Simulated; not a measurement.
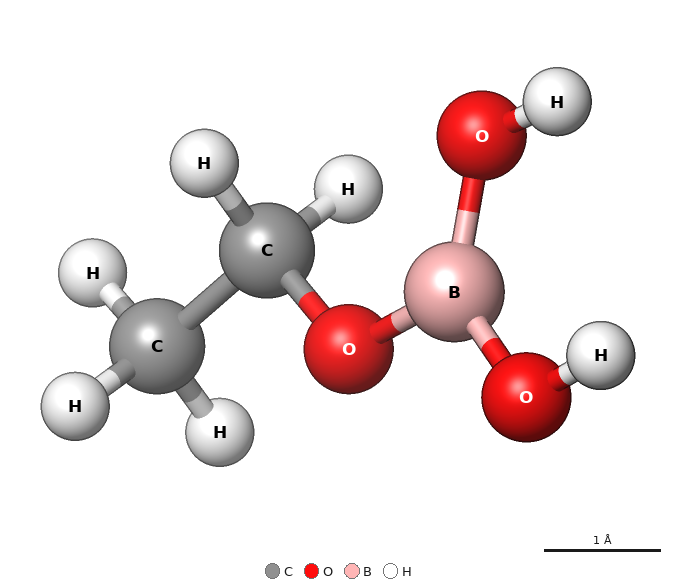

Starting geometry of the run.

Input file:

```yaml
crystal:
  periodic: [false, false, false]
  atoms:
    - {symbol: C, position_ang: [-0.955237, -1.059498, 1.666606]}
    - {symbol: C, position_ang: [-0.175889, -0.019712, 0.902671]}
    - {symbol: O, position_ang: [-0.161735, -0.377236, -0.469124]}
    - {symbol: B, position_ang: [0.488538, 0.386167, -1.379905]}
    - {symbol: O, position_ang: [0.438895, -0.051975, -2.677126]}
    - {symbol: O, position_ang: [1.140277, 1.521721, -0.957626]}
    - {symbol: H, position_ang: [-1.981461, -1.119363, 1.298621]}
    - {symbol: H, position_ang: [-0.495508, -2.043688, 1.556206]}
    - {symbol: H, position_ang: [-0.982342, -0.806934, 2.729210]}
    - {symbol: H, position_ang: [0.850918, 0.048667, 1.278070]}
    - {symbol: H, position_ang: [-0.630041, 0.970071, 1.021909]}
    - {symbol: H, position_ang: [0.900563, 0.496180, -3.311013]}
    - {symbol: H, position_ang: [1.583322, 2.020899, -1.643797]}
basis:
  gaussian: {orbitals: def2-SVP}
hamiltonian: {xc: {name: r2SCAN}}
md: {timestep: 0.5 fs, n_steps: 30, ensemble: nvt_nose_hoover, temperature: 500, initial_velocities: maxwell_boltzmann, seed: 210}
```

It was started with:

```sh
dft run in.yaml --threads 4 --pin off --events-out ev --progress --plain --max-ram 10444MiB
```

Result (its end):

```
mean field -8997.60171647 eV, -330.6557642869 hartree, gradient 1.6e-5 eV, S^2 0.000000; 1 other end points of the search recorded, 0 dependent functions left out
the calculation of the forces begins
reference -8997.60172743 eV, -330.6557646895 hartree; 24, 24 occupied and 95, 95 virtual orbitals, 1305 factors
md step    30: t =    15.00 fs  T =   208.4 K  F+E_penalty+E_count = -8997.60171647 eV  E_kin = 0.296383 eV  conserved = -8997.30865487 eV  (30 SCF iters)
Total energy: -8997.60172743 eV, -330.6557646895 hartree
Atom 0 at    -0.980009    -1.061406     1.668049 Å, force    -0.348434     0.171106    -1.265905 eV/Å
Atom 1 at    -0.173950    -0.017808     0.885196 Å, force    -0.507885     1.195302     1.631592 eV/Å
Atom 2 at    -0.120449    -0.399712    -0.481934 Å, force     0.440795     0.605490     0.964890 eV/Å
Atom 3 at     0.524477     0.400648    -1.377848 Å, force    -0.099644    -0.075560    -0.619260 eV/Å
Atom 4 at     0.404600    -0.094805    -2.683746 Å, force     0.040337    -1.114681     2.969562 eV/Å
Atom 5 at     1.168820     1.563620    -0.936561 Å, force    -1.590561    -2.125927     0.945868 eV/Å
Atom 6 at    -2.002782    -1.048353     1.218985 Å, force     0.333623    -0.204945     0.536403 eV/Å
Atom 7 at    -0.592125    -2.072424     1.577168 Å, force     0.342767    -0.452538    -0.452219 eV/Å
Atom 8 at    -1.002705    -0.904084     2.738196 Å, force    -0.200286     0.637652     0.555980 eV/Å
Atom 9 at     0.830540     0.189981     1.388582 Å, force    -0.641434    -0.469613    -0.916544 eV/Å
Atom 10 at    -0.749472     0.984568     1.046394 Å, force     0.846371    -1.209380    -0.631138 eV/Å
Atom 11 at     0.476633     0.554960    -3.323935 Å, force     0.446529     2.054429    -2.227095 eV/Å
Atom 12 at     1.608002     2.077450    -1.573149 Å, force     0.937822     0.988667    -1.492134 eV/Å
Dipole moment:     0.208562     0.518040    -0.165407 e Å
```

The calculation finished and met its thresholds.

Cost: the calculation behind this (13 atoms in its input) needed 63 s (wall time) on 4 threads of Arm Neoverse V1. The host was shared, so the time is rough. The program was a development build.
